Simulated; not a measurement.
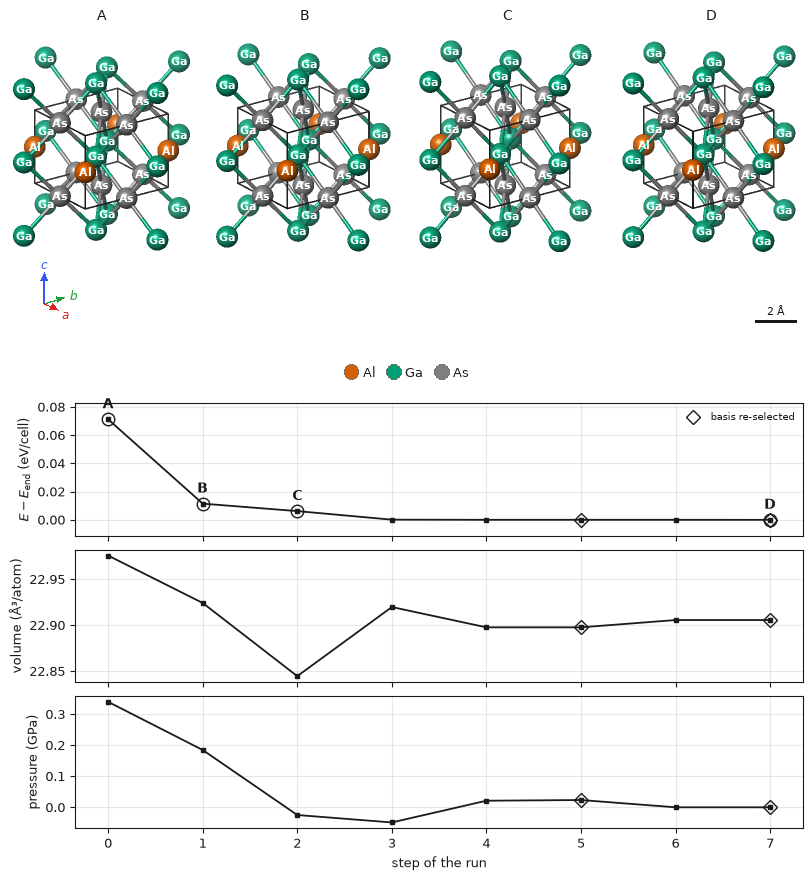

Frames of a relaxation of a crystal of AlGa2As3 (a generated structure, set up in P6/mmm), marked on the history of the run. The picture is a ball-and-stick view of the cell of the calculation, seen slightly off an axis.

All numbers below come from DFT PBE, scalar-relativistic, plane waves, PAW.

The input:
```yaml
crystal:
  lattice:
    - [6.5913598399, 0.0, 0.0]
    - [-3.29567992, 5.7082850668, 0.0]
    - [0.0, 0.0, 3.6638720548]
  atoms:
    - { symbol: Al, position: [0.0, 0.0, 0.5] }
    - { symbol: Ga, position: [0.3333333333, 0.6666666667, 0.5] }
    - { symbol: Ga, position: [0.6666666667, 0.3333333333, 0.5] }
    - { symbol: As, position: [0.0, 0.5, 0.0] }
    - { symbol: As, position: [0.5, 0.0, 0.0] }
    - { symbol: As, position: [0.5, 0.5, 0.0] }
basis:
  ecutwfc: 420
kpoints:
  mp_grid: { grid: [6, 6, 10] }
hamiltonian:
  xc: pbe
scf:
  occupations: { method: gaussian, width: 0.1 }
output:
  forces: true
  stress: true
  eigenvalues: true
  write_density: true
  write_potential: true
  elf: true
  volumetric_format: npy
relax:
  adjacent_minimum: "off"
  f_tol: 0.01
  max_steps: 80
  cell: { stress_tol: 0.05 }
```

Run as
```bash
dft run input.yaml --threads 1 --pin off --max-ram 2560MiB --backend cpu --events-out ev --progress --plain --runs-dir out
```

What happens along the run?

Over 5 accepted moves (7 points after the start) the energy falls by 71.2 meV per cell of the calculation. All forces vanish by symmetry, so only the cell relaxes. Pressure: 0.34 GPa at the start and 0.00 GPa at the end. The SCF was repeated twice at an unchanged geometry on a basis and grid sized afresh for the cell, which shifted the energy by less than 0.05 meV per cell of the calculation at most. No atom moves by more than 0.005 Å relative to the cell. Cell: a = b 6.591 → 6.428 Å (−2.5 %), c 3.664 → 3.841 Å (+4.8 %). Volume −0.3 %. Some distances before and after: Ga2–As4 2.641 → 2.670 Å. Bond angles that change, for instance: Ga2–As6–Ga3 92.2° → 88.0°, Ga2–As6–Ga2 87.8° → 92.0°, As4–Ga2–As4 87.8° → 92.0°. The space group stays P6/mmm (No. 191). The run took 4.8 min on 1 thread of AMD EPYC (Zen 3), on a shared host, peak memory 0.57 GiB. Energy changes below include the shifts from bases selected anew. From step 0 to 1: volume −0.2 %, energy −59.7 meV per cell of the calculation. From step 1 to 2: volume −0.3 %, energy −5.3 meV per cell of the calculation. From step 2 to 7: volume +0.3 %, energy −6.2 meV per cell of the calculation.

| step | E − E(0), meV/atom | pressure, GPa | volume, Å³/atom | note |
| --- | --- | --- | --- | --- |
| 0 | 0.00 | 0.34 | 22.976 |  |
| 1 | -9.96 | 0.18 | 22.924 |  |
| 2 | -10.84 | -0.02 | 22.845 |  |
| 3 | -11.85 | -0.05 | 22.920 |  |
| 4 | -11.87 | 0.02 | 22.898 |  |
| 5 | -11.87 | 0.02 | 22.898 | same geometry, new basis |
| 6 | -11.87 | 0.00 | 22.906 |  |
| 7 | -11.87 | 0.00 | 22.906 | same geometry, new basis |
